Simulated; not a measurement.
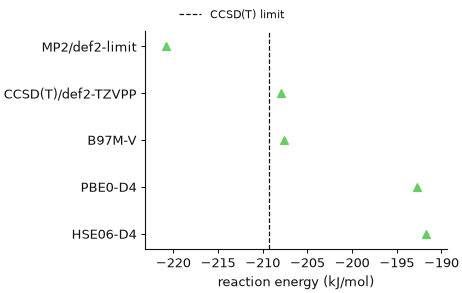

Electronic reaction energy of CH₇Al₂B ([BH2][AlH][AlH][CH3]) + HF (F) → CH₅Al₂F ([CH3][AlH][AlH][F]) + BH₃ (B) (SMILES in brackets) at several levels (functionals in def2-TZVPP unless a basis is named), isolated molecules at PBE0-D4 triple-zeta geometries, minima by their frequencies, no zero-point or thermal terms. The line is frozen-core CCSD(T) at the basis limit (MP2 extrapolated from triple and quadruple zeta, plus CCSD(T) less MP2 in a smaller set). The distance of CCSD(T)/def2-TZVPP to the limit includes basis error.

Which level comes closest to the line (CCSD(T) limit), and which misses most?

Closest CCSD(T)/def2-TZVPP (−207.9 kJ/mol), against −209.3 kJ/mol; farthest HSE06-D4 (−191.8 kJ/mol).

Give the values.

```csv
level,kJ/mol,less CCSD(T) limit
MP2/def2-limit,−220.8,−11.5
CCSD(T)/def2-TZVPP,−207.9,1.4
B97M-V,−207.6,1.8
PBE0-D4,−192.7,16.6
HSE06-D4,−191.8,17.6
CCSD(T) limit,−209.3,0.0
```

Note: one conformer of each flexible molecule.
